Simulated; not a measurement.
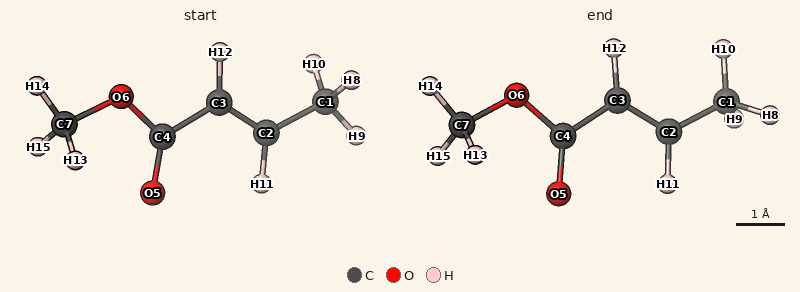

The structure of C$_{5}$H$_{8}$O$_{2}$ (coarse preliminary run) before (left) and after (right) a relaxation, at one scale.

The picture is a ball-and-stick view, seen at a tilt.

The start comes from a force field.

All numbers below come from RKS PBE-D4/def2-SVP.

Input
```yaml
crystal:
  periodic: [false, false, false]
  atoms:
    - {symbol: C, position_ang: [-2.715370, 0.671880, 1.082520]}
    - {symbol: C, position_ang: [-1.421680, 0.792410, 0.353870]}
    - {symbol: C, position_ang: [-0.485360, -0.153250, 0.322220]}
    - {symbol: C, position_ang: [0.769420, 0.040450, -0.418330]}
    - {symbol: O, position_ang: [1.074580, 1.024370, -1.047730]}
    - {symbol: O, position_ang: [1.563480, -1.040800, -0.310020]}
    - {symbol: C, position_ang: [2.807510, -0.968170, -0.987710]}
    - {symbol: H, position_ang: [-2.535440, 0.541300, 2.149130]}
    - {symbol: H, position_ang: [-3.333590, 1.552730, 0.938710]}
    - {symbol: H, position_ang: [-3.264070, -0.203440, 0.737410]}
    - {symbol: H, position_ang: [-1.229000, 1.711300, -0.184370]}
    - {symbol: H, position_ang: [-0.591470, -1.100200, 0.829590]}
    - {symbol: H, position_ang: [3.399050, -0.132690, -0.607070]}
    - {symbol: H, position_ang: [3.313200, -1.911850, -0.799630]}
    - {symbol: H, position_ang: [2.648730, -0.824040, -2.058590]}
basis:
  gaussian: {orbitals: def2-SVP}
hamiltonian: {xc: pbe, dispersion: d4}
relax: {f_tol: 0.03, max_steps: 200}
```

Launched with:
```bash
dft run in.yaml --threads 2 --pin off --events-out ev --progress --plain --max-ram 32768MiB --backend cpu
```

What changed between the two?

The atom that moves furthest after the best rigid fit is H8 (0.88 Å). By element the largest moves are H 0.88 Å, O 0.30 Å, C 0.11 Å. Some distances before and after: C2–H11 1.082 → 1.106 Å, C3–H12 1.080 → 1.102 Å, C2–C3 1.331 → 1.350 Å, C1–H10 1.089 → 1.108 Å. Among the angles between lasting bonds that change: H8–C1–H9 108.7° → 105.7°, C2–C1–H10 110.3° → 112.4°. Among other motions, groups turn about C1–C2 by about 60°. Over 10 accepted moves (11 points after the start) the energy falls by 4.19 kcal/mol. The largest force component goes from 1.1 to 0.03 eV/Å. The line search rejected the trial step at point 7 of the run, counted from 0.

Timing: the run behind this (15 atoms in its input) took 36 s on 2 threads of AMD EPYC 7R13. The host was shared, and the program was a development build.
